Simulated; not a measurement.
# BH3Se···NH3: what the fields show

```xyz
9

B    -0.6074   -0.9728   -0.1852
N     0.1592    1.6211    0.7165
H    -1.7245   -0.5861   -0.3295
H    -0.1875   -1.4143    0.8367
H     0.5202    1.2573   -0.1586
Se    0.5280   -1.0073   -1.8287
H     0.4407    1.0132    1.4709
H    -0.8473    1.6595    0.6736
H     1.7188   -1.5707   -1.1958
```

Not at a stationary point (largest force 1.2 eV/Å).

These are results of RKS BHLYP/def2-SVP, not measurements.

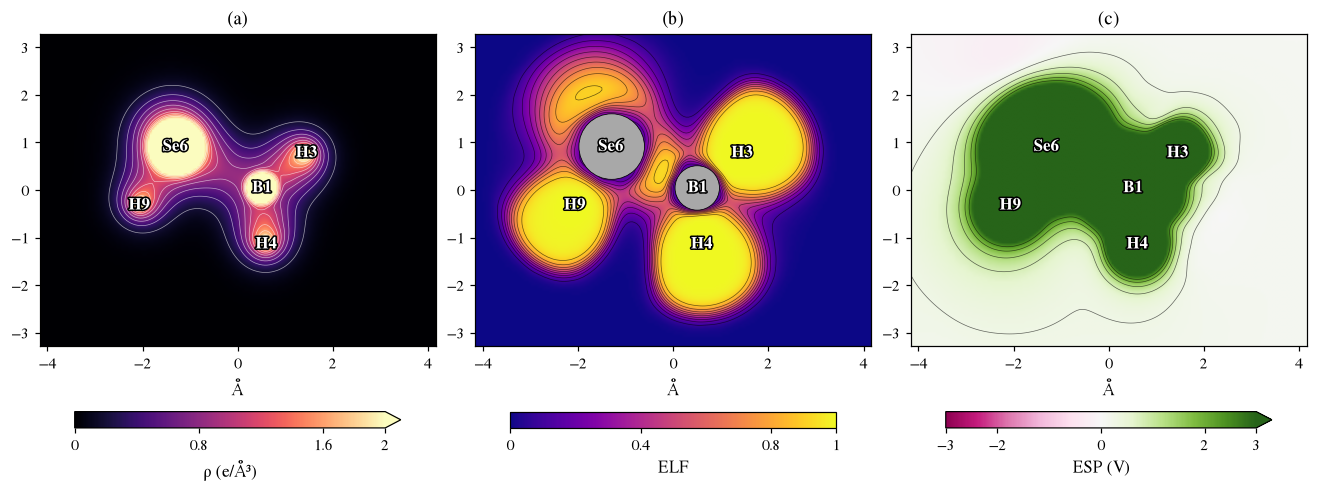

Figure 1. (a) electron density; (b) ELF; (c) electrostatic potential on the plane of atoms H3, B1 and Se6. Grey discs cover the atomic cores in the ELF map.

> Describe what can be read from this map.

- The section cuts through B, H and Se sites.
- B–Se (2.00 Å): ρ is about 0.95 e/Å³ halfway, with its minimum of 0.85 e/Å³ about 0.7 Å from B; the ELF peaks at about 0.95 between the atoms: a shared electron pair.
- B–H (1.19 Å): the density is about 1.2 e/Å³ at the midpoint; the ELF climbs to about 1 towards the hydrogen, as it does in any bond to H (an ordinary covalent bond to hydrogen).
- Se–H (1.46 Å): ρ is about 1.4 e/Å³ halfway; the ELF climbs to about 1 towards the hydrogen.
- The ELF also peaks beside Se6, away from the bonds: lone-pair regions.
- The potential has no marked negative region in this plane.

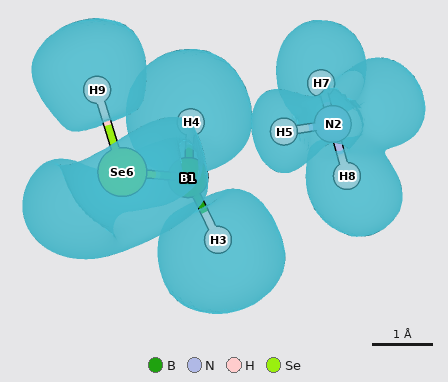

Figure 2. Isosurface of the electron localisation function at 0.75 (cyan), seen at an oblique angle. Only the valence region is drawn (cores and ρ < 0.01 e/Å³ removed).

> Identify the bonds, lone pairs and shells in this picture.

The surface consists of three regions around hydrogen nuclei, one region on Se in which the atom's valence shell and bonds are merged and one joined region spread over several atoms (H, N), in which their bonds and any lone pairs are merged. Along the contacts the grid gives the following. B1···N2 (2.85 Å): the ELF is about 0.10 at the midpoint.

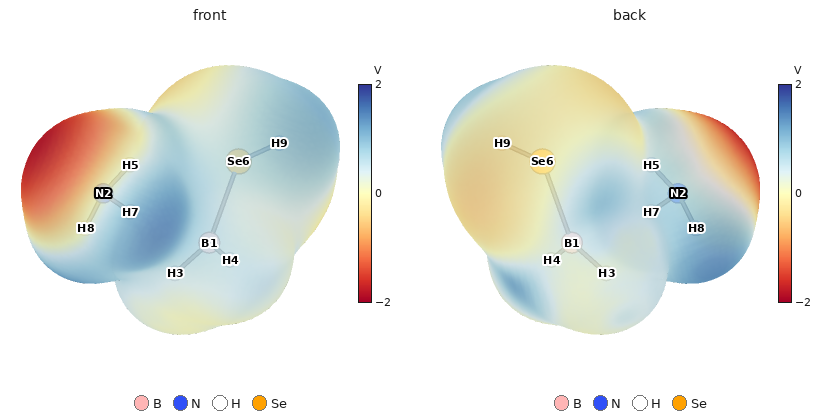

Figure 3. The electrostatic potential painted on the density surface at 0.002 e/bohr³, seen from the front and from behind; red is negative and blue positive.

> Which sites attract a positive test charge, and which a negative one?

A positive charge is drawn to the negative regions and a negative charge to the positive ones. The most negative region (about −1.8 V, or −42 kcal/mol for a unit charge) lies over N2, the most positive (about +1.4 V, or +32 kcal/mol for a unit charge) over H7 and H8. N2 is a likely acceptor of a hydrogen bond.

Time and hardware: the BHLYP/def2-SVP relaxation behind this (9 atoms in its input) took 14 s of wall time on 2 threads of Arm Neoverse V2, with a peak memory of 0.18 GiB. Launch command: `dft run input.yaml --threads 2 --pin off --max-ram 3072MiB --backend cpu --events-out ev --progress --plain --runs-dir out`. The host was shared, so the time is rough. The program was a development build.
